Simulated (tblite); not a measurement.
# Geometry relaxation, with input and output: C$_{3}$H$_{6}$BrSi (charge −1)

- system: C$_{3}$H$_{6}$BrSi, charge −1, SMILES Br[SiH-]C1CC1
- method: GFN2-xTB geometry optimisation, gas phase (tblite 0.8.0)

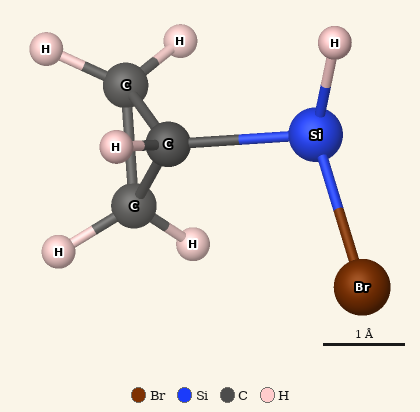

*The starting structure (ball-and-stick view, seen at a tilt).*

Bond lengths as drawn: Br–Si 2.23 Å, C–C 1.49 to 1.51 Å, C–H 1.08 to 1.10 Å, C–Si 1.87 Å and H–Si 1.48 Å.

### The input
```
{"job": {"xc": "GFN2-xTB", "basis": "xTB", "kind": "relax"}, "charge": -1, "multiplicity": 1}
Br     3.319300    -0.236300    -0.488100
Si     1.410300     0.832100    -0.928500
C      0.118000     0.185100     0.265400
C     -0.578200    -1.110600    -0.046200
C     -1.334400     0.173200    -0.164000
H      1.616200     2.281200    -0.710400
H      0.318900     0.417900     1.297500
H     -0.816300    -1.758900     0.804700
H     -0.340400    -1.668800    -0.944000
H     -1.616400     0.492800    -1.165600
H     -2.091700     0.395000     0.574600
```

The first line tells a small driver script what to run in tblite; the rest is the geometry in Å.

Run as:
```bash
OMP_NUM_THREADS=1 python <driver script> task.json out
```

### What the program printed
```
step      E/eV     max force
  0    -420.65072    2.864
  1    -420.80598    2.239
  2    -421.03899    0.763
  3    -421.08092    0.532
  4    -421.09173    0.486
  5    -421.10431    0.366
  6    -421.12086    0.368
  7    -421.13048    0.327
  8    -421.13706    0.277
  9    -421.14121    0.172
 10    -421.14305    0.118
 11    -421.14384    0.061
 12    -421.14427    0.071
 13    -421.14486    0.100
 14    -421.14542    0.103
 15    -421.14589    0.065
 16    -421.14637    0.070
 17    -421.14703    0.082
 18    -421.14782    0.092
 19    -421.14845    0.072
 20    -421.14881    0.049
 21    -421.14904    0.047
 22    -421.14929    0.049
 23    -421.14964    0.062
 24    -421.15006    0.063
 25    -421.15051    0.062
 26    -421.15090    0.054
 27    -421.15122    0.054
 28    -421.15152    0.050
 29    -421.15187    0.066
 30    -421.15235    0.076
 31    -421.15296    0.080
 32    -421.15366    0.075
 33    -421.15447    0.097
 34    -421.15551    0.130
 35    -421.15702    0.143
 36    -421.15897    0.152
 37    -421.16084    0.137
 38    -421.16249    0.119
 39    -421.16422    0.152
 40    -421.16631    0.154
 41    -421.16883    0.153
 42    -421.17114    0.129
 43    -421.17085    0.177
 44    -421.17326    0.061
 45    -421.17367    0.046
 46    -421.17436    0.051
 47    -421.17456    0.041
 48    -421.17479    0.030
 49    -421.17486    0.031
 50    -421.17494    0.026
 51    -421.17500    0.016
 52    -421.17504    0.017
 53    -421.17506    0.015
 54    -421.17509    0.014
 55    -421.17512    0.012
 56    -421.17513    0.009
 57    -421.17514    0.009
 58    -421.17516    0.011
 59    -421.17519    0.018
 60    -421.17522    0.019
 61    -421.17525    0.015
 62    -421.17528    0.012
 63    -421.17530    0.010
 64    -421.17532    0.009
 65    -421.17533    0.007
 66    -421.17534    0.006
 67    -421.17534    0.007
 68    -421.17535    0.007
 69    -421.17535    0.006
 70    -421.17535    0.003
```

### Trajectory as extended XYZ (Å, eV, eV/Å), 10 of the 12 frames kept, from step=0 to step=70
```
11
Properties=species:S:1:pos:R:3:forces:R:3 step=0 energy=-420.65072
Br    3.3193   -0.2363   -0.4881    1.1730  -0.3640   0.6970
Si    1.4103    0.8321   -0.9285   -1.7130   0.2390  -2.2830
C     0.1180    0.1851    0.2654   -0.3010  -0.0430  -0.6940
C    -0.5782   -1.1106   -0.0462    0.1180  -0.0020   0.7470
C    -1.3344    0.1732   -0.1640    0.5810   0.0530  -0.0260
H     1.6162    2.2812   -0.7104    0.2700  -0.0630   0.7510
H     0.3189    0.4179    1.2975   -0.3320  -0.1680   0.7290
H    -0.8163   -1.7589    0.8047   -0.0270   0.0530  -0.2490
H    -0.3404   -1.6688   -0.9440    0.1090   0.1950   0.0370
H    -1.6164    0.4928   -1.1656    0.2520   0.1030   0.1740
H    -2.0917    0.3950    0.5746   -0.1290  -0.0030   0.1190
11
Properties=species:S:1:pos:R:3:forces:R:3 step=6 energy=-421.12086
Br    3.3796   -0.2211   -0.4166   -0.1810   0.1670  -0.0280
Si    1.2686    0.8446   -1.1627    0.0640  -0.2370   0.1540
C     0.1295    0.2039    0.2375   -0.2500  -0.1270  -0.2390
C    -0.5637   -1.1010   -0.0194    0.0070  -0.0600   0.0360
C    -1.3239    0.1780   -0.1481    0.1510   0.0550  -0.0490
H     1.6331    2.1922   -0.6080   -0.0090  -0.0770   0.1100
H     0.2901    0.4002    1.2959    0.1980   0.1370   0.0810
H    -0.8191   -1.7637    0.8062    0.0840   0.0960  -0.0410
H    -0.3199   -1.6377   -0.9260    0.0090  -0.0240  -0.0450
H    -1.5757    0.5110   -1.1472   -0.0640   0.0400  -0.0250
H    -2.0933    0.3960    0.5838   -0.0090   0.0300   0.0460
11
Properties=species:S:1:pos:R:3:forces:R:3 step=12 energy=-421.14427
Br    3.3450   -0.1809   -0.4111    0.0360  -0.0020   0.0330
Si    1.2737    0.8088   -1.1621    0.0200   0.0650   0.0190
C     0.1244    0.1983    0.2253   -0.0020  -0.0200  -0.0510
C    -0.5673   -1.1029   -0.0248    0.0040  -0.0080   0.0170
C    -1.3237    0.1820   -0.1528    0.0300   0.0060  -0.0050
H     1.6270    2.1504   -0.5726   -0.0430  -0.0360  -0.0090
H     0.3224    0.4201    1.2773    0.0300   0.0070  -0.0110
H    -0.8074   -1.7554    0.8090   -0.0120  -0.0050  -0.0120
H    -0.3175   -1.6410   -0.9311   -0.0390  -0.0180   0.0080
H    -1.5841    0.5217   -1.1491   -0.0360  -0.0010   0.0100
H    -2.0872    0.4017    0.5875    0.0120   0.0120   0.0020
11
Properties=species:S:1:pos:R:3:forces:R:3 step=25 energy=-421.15051
Br    3.3745   -0.1403   -0.3531    0.0050   0.0220   0.0090
Si    1.2995    0.8116   -1.1767   -0.0260  -0.0540   0.0150
C     0.1376    0.1761    0.1903    0.0100   0.0250   0.0060
C    -0.5857   -1.1132   -0.0325    0.0410   0.0170   0.0050
C    -1.3194    0.1852   -0.1536    0.0170   0.0200   0.0230
H     1.5913    2.1511   -0.5607    0.0000   0.0180  -0.0160
H     0.3574    0.4002    1.2391   -0.0050  -0.0250  -0.0340
H    -0.8137   -1.7485    0.8177   -0.0130  -0.0300  -0.0350
H    -0.3760   -1.6652   -0.9407   -0.0160  -0.0150   0.0190
H    -1.6090    0.5166   -1.1454    0.0080   0.0110   0.0340
H    -2.0512    0.4289    0.6110   -0.0200   0.0110  -0.0270
11
Properties=species:S:1:pos:R:3:forces:R:3 step=31 energy=-421.15296
Br    3.3887   -0.0912   -0.3130    0.0280  -0.0030   0.0070
Si    1.3074    0.7926   -1.1833    0.0060   0.0280   0.0300
C     0.1470    0.1634    0.1850   -0.0540  -0.0470  -0.0350
C    -0.5939   -1.1161   -0.0379   -0.0280  -0.0350   0.0250
C    -1.3132    0.1917   -0.1452    0.0300   0.0190  -0.0090
H     1.5774    2.1532   -0.5896   -0.0420  -0.0380  -0.0450
H     0.3728    0.3649    1.2342    0.0390   0.0320   0.0340
H    -0.8178   -1.7563    0.8095   -0.0290   0.0010   0.0160
H    -0.4160   -1.6770   -0.9469    0.0350   0.0390  -0.0360
H    -1.6055    0.5263   -1.1340    0.0190   0.0270  -0.0210
H    -2.0413    0.4512    0.6165   -0.0040  -0.0240   0.0340
11
Properties=species:S:1:pos:R:3:forces:R:3 step=38 energy=-421.16249
Br    3.4584    0.0895   -0.1702   -0.0390   0.0070  -0.0210
Si    1.3282    0.6990   -1.1905    0.0960  -0.0200  -0.0670
C     0.1693    0.0971    0.1875    0.0480   0.0390   0.0280
C    -0.6443   -1.1339   -0.0523    0.0400   0.0310  -0.0340
C    -1.2893    0.2172   -0.1164    0.0060  -0.0180  -0.0090
H     1.4783    2.1260   -0.7387   -0.0670  -0.0320   0.0070
H     0.4514    0.2684    1.2265   -0.0570  -0.0170   0.1020
H    -0.8810   -1.7908    0.7813   -0.0540   0.0690  -0.0640
H    -0.5043   -1.6626   -0.9879    0.0070  -0.0310   0.0210
H    -1.5556    0.6002   -1.0966   -0.0420  -0.0210   0.0180
H    -2.0057    0.4926    0.6526    0.0610  -0.0080   0.0190
11
Properties=species:S:1:pos:R:3:forces:R:3 step=44 energy=-421.17326
Br    3.4887    0.2615   -0.0629   -0.0020   0.0160  -0.0070
Si    1.3703    0.5978   -1.1951   -0.0250  -0.0060   0.0270
C     0.2017    0.0499    0.2027    0.0040  -0.0420   0.0000
C    -0.6685   -1.1344   -0.0747   -0.0380   0.0150  -0.0090
C    -1.2513    0.2443   -0.0955    0.0170  -0.0010   0.0040
H     1.3630    2.0657   -0.8796    0.0110   0.0130   0.0000
H     0.4869    0.1743    1.2512   -0.0340   0.0010  -0.0510
H    -0.9631   -1.7911    0.7374    0.0070  -0.0340   0.0010
H    -0.5587   -1.6469   -1.0238    0.0280  -0.0050   0.0310
H    -1.5182    0.6659   -1.0592    0.0060   0.0150   0.0180
H    -1.9456    0.5156    0.6947    0.0260   0.0270  -0.0140
11
Properties=species:S:1:pos:R:3:forces:R:3 step=57 energy=-421.17514
Br    3.4963    0.3684   -0.0104    0.0060   0.0020  -0.0060
Si    1.3877    0.5517   -1.1914    0.0030   0.0020   0.0040
C     0.2148    0.0139    0.2049   -0.0040   0.0030   0.0000
C    -0.6919   -1.1398   -0.0833    0.0040  -0.0020   0.0030
C    -1.2319    0.2561   -0.0848   -0.0020  -0.0040  -0.0030
H     1.3179    2.0319   -0.9461   -0.0060  -0.0020   0.0040
H     0.5025    0.1226    1.2523    0.0040  -0.0080   0.0010
H    -1.0004   -1.8037    0.7184   -0.0010   0.0020   0.0050
H    -0.5905   -1.6434   -1.0376   -0.0030   0.0020   0.0000
H    -1.4907    0.7000   -1.0402    0.0030   0.0040  -0.0020
H    -1.9085    0.5449    0.7137   -0.0040   0.0020  -0.0060
11
Properties=species:S:1:pos:R:3:forces:R:3 step=63 energy=-421.17530
Br    3.5027    0.3805   -0.0172    0.0010  -0.0010  -0.0010
Si    1.3878    0.5493   -1.1879    0.0020  -0.0020  -0.0050
C     0.2157    0.0098    0.2082    0.0060  -0.0080  -0.0020
C    -0.6940   -1.1409   -0.0824   -0.0100   0.0010   0.0000
C    -1.2294    0.2568   -0.0854    0.0020   0.0050  -0.0020
H     1.3109    2.0287   -0.9434   -0.0040   0.0040   0.0030
H     0.5044    0.1146    1.2556   -0.0070   0.0010   0.0040
H    -1.0079   -1.8029    0.7190    0.0060   0.0020  -0.0010
H    -0.5947   -1.6440   -1.0373    0.0030  -0.0030   0.0070
H    -1.4812    0.7006   -1.0429   -0.0010   0.0060   0.0020
H    -1.9090    0.5501    0.7090    0.0020  -0.0050  -0.0040
11
Properties=species:S:1:pos:R:3:forces:R:3 step=70 energy=-421.17535
Br    3.5048    0.3727   -0.0264   -0.0020   0.0000   0.0000
Si    1.3856    0.5538   -1.1877   -0.0010  -0.0010  -0.0010
C     0.2151    0.0106    0.2085    0.0010   0.0020   0.0020
C    -0.6933   -1.1410   -0.0814    0.0010   0.0000  -0.0010
C    -1.2297    0.2562   -0.0878    0.0010   0.0010   0.0010
H     1.3117    2.0320   -0.9335    0.0000   0.0010   0.0010
H     0.5008    0.1183    1.2567    0.0000  -0.0010  -0.0020
H    -1.0067   -1.8014    0.7214   -0.0010  -0.0010   0.0020
H    -0.5911   -1.6471   -1.0341    0.0010  -0.0020  -0.0020
H    -1.4808    0.6997   -1.0456    0.0000   0.0000   0.0000
H    -1.9108    0.5489    0.7053    0.0000   0.0000   0.0000
```

### Key numbers

```json
{"quantity": "outcome", "value": "converged"}
{"quantity": "total energy", "value": "−421.1754 eV"}
{"quantity": "hardware", "value": "1 CPU thread, shared host"}
{"quantity": "peak memory", "value": "0.18 GiB"}
```

Time and hardware: the GFN2-xTB geometry optimisation behind this (11 atoms in its input) took 0.36 s of wall time on one thread of Arm Neoverse V1. The machine was shared with other jobs.
